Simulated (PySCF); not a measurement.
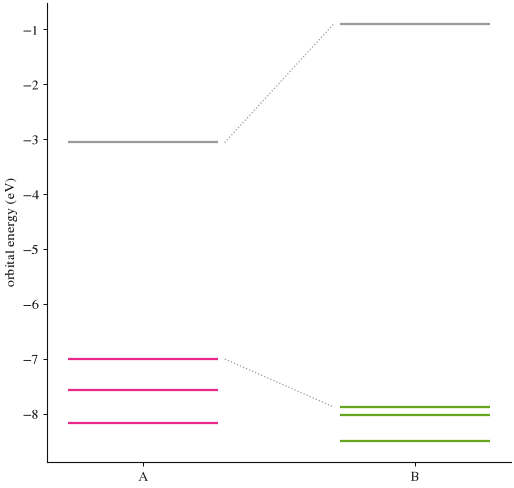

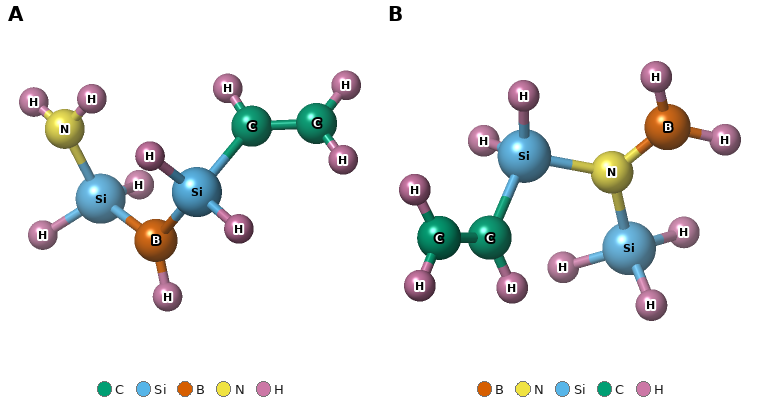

Related molecules: A is C₂H₁₀BNSi₂, SMILES C=C[SiH2]B[SiH2]N; B is C₂H₁₀BNSi₂, SMILES BN([SiH3])[SiH2]C=C. Frontier orbital energies, B3LYP/def2-SVPD in PySCF 2.14.0, at a GFN2-xTB geometry (no frequency check); drawn are at most three filled levels and, in grey, the LUMO with any level within 0.03 eV of it; dotted lines join the HOMOs and the LUMOs.

### What does the change do to the frontier levels?

From A to B the HOMO falls by 0.87 eV and the LUMO rises by 2.15 eV, so the separation goes from 3.95 to 6.97 eV.

Caveats, for all or some of the runs: one conformer of a flexible molecule; the tight-binding geometry is rougher than a DFT one and adds to the error.

Run times: of two timed runs behind this (TDDFT B3LYP/def2-SVPD; inputs of 16 atoms), the shorter needed 57 s of wall time and the longer 65 s, on one thread of Arm Neoverse N1. The hosts were shared with other jobs, which can slow a run.
